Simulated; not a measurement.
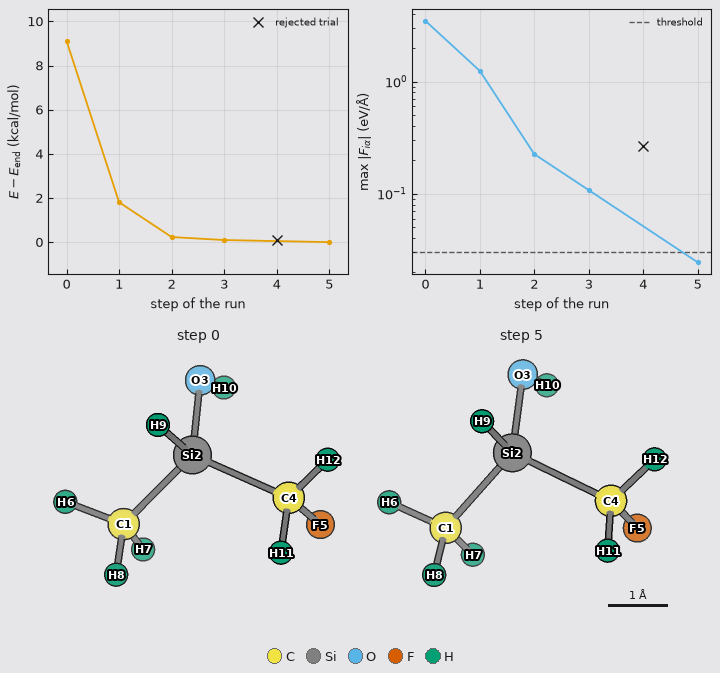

First and last geometry of a relaxation of C₂H₇FOSi (coarse preliminary run), with the history of the run. Style: ball-and-stick. Shown at a tilt.

The start comes from a force field.

All numbers below come from RKS PBE-D4/def2-SVP.

Input file:
```yaml
crystal:
  periodic: [false, false, false]
  atoms:
    - {symbol: C, position_ang: [-0.743000, 1.000300, 0.936300]}
    - {symbol: Si, position_ang: [0.324100, -0.360900, 0.429500]}
    - {symbol: O, position_ang: [1.899700, 0.100600, 0.487500]}
    - {symbol: C, position_ang: [-0.078600, -0.993400, -1.249500]}
    - {symbol: F, position_ang: [0.082500, -0.037300, -2.189500]}
    - {symbol: H, position_ang: [-0.546000, 1.420600, 1.926900]}
    - {symbol: H, position_ang: [-0.667000, 1.887900, 0.234800]}
    - {symbol: H, position_ang: [-1.800000, 0.744900, 0.919600]}
    - {symbol: H, position_ang: [0.151200, -1.429700, 1.463900]}
    - {symbol: H, position_ang: [2.218600, 0.749200, -0.140500]}
    - {symbol: H, position_ang: [-1.222900, -1.266300, -1.274000]}
    - {symbol: H, position_ang: [0.458400, -1.871000, -1.511000]}
basis:
  gaussian: {orbitals: def2-SVP}
hamiltonian: {xc: pbe, dispersion: d4}
relax: {f_tol: 0.03, max_steps: 200}
```

Launched with:
```bash
dft run in.yaml --threads 4 --pin off --events-out ev --progress --plain --max-ram 10444MiB
```

Did the run converge, and what did it change?

Answer. It converged. Over 4 accepted moves (5 points after the start) the energy falls by 9.11 kcal/mol. The largest force component goes from 3.5 to 0.024 eV/Å. The line search rejected the trial step at point 4 of the run, counted from 0. The largest move after the best rigid fit is that of H7, 0.15 Å. By element the largest moves are H 0.15 Å, F 0.15 Å, O 0.11 Å, C 0.08 Å, Si 0.07 Å. Among the contacts that change: C1–Si2 1.802 → 1.881 Å, Si2–C4 1.839 → 1.910 Å, C4–H11 1.177 → 1.115 Å, C4–F5 1.350 → 1.409 Å. Bond angles that change, for instance: C1–Si2–H9 106.0° → 112.1°, C1–Si2–C4 112.8° → 107.7°, Si2–O3–H10 119.1° → 114.6°. Cost: 8 s on 4 threads of Intel Xeon Platinum 8259CL @ 2.50GHz, on a shared host.
